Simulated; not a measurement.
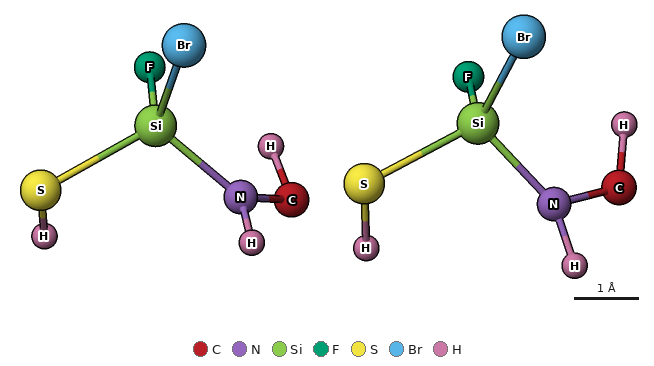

Two geometries of CH$_{3}$BrFNSSi, drawn at one scale. One is the start of a relaxation, the other its converged end. The picture is a ball-and-stick view, seen at a tilt.

Computed with an electronic-structure code, RKS PBE0-D4/def2-SVP. (no spin polarisation; force threshold 0.02 eV/Å; at most 50 steps)

### Which of the two is the end point?

The left one is the relaxed one. The run was meant to prepare an end point of a later path (hydrogen shift) calculation, from a guessed geometry; whether the relaxed structure still is that end point isn't judged here. The energy falls by 110.1 kJ/mol in 19 geometry steps. The largest force component goes from 4.9 to 0.0077 eV/Å. The largest move after the best rigid fit is that of an H atom, 0.67 Å. By element the largest moves are H 0.67 Å, Br 0.36 Å, C 0.32 Å, N 0.24 Å, F 0.22 Å, Si 0.14 Å. Some distances before and after: F–Si 1.500 → 1.611 Å, N–Si 1.759 → 1.778 Å, H–S 1.371 → 1.354 Å, H–N 1.040 → 1.024 Å. Among the angles between lasting bonds that change: Si–N–H 148.6° → 115.5°, C–N–H 93.6° → 115.6°, N–C–H 120.5° → 106.0°. Among other motions, groups turn about N–Si by about 30°. Cost: 57 s on 2 threads of Intel(R) Xeon(R) 6975P-C (Granite Rapids), with other jobs on the host, peak memory 0.38 GiB.
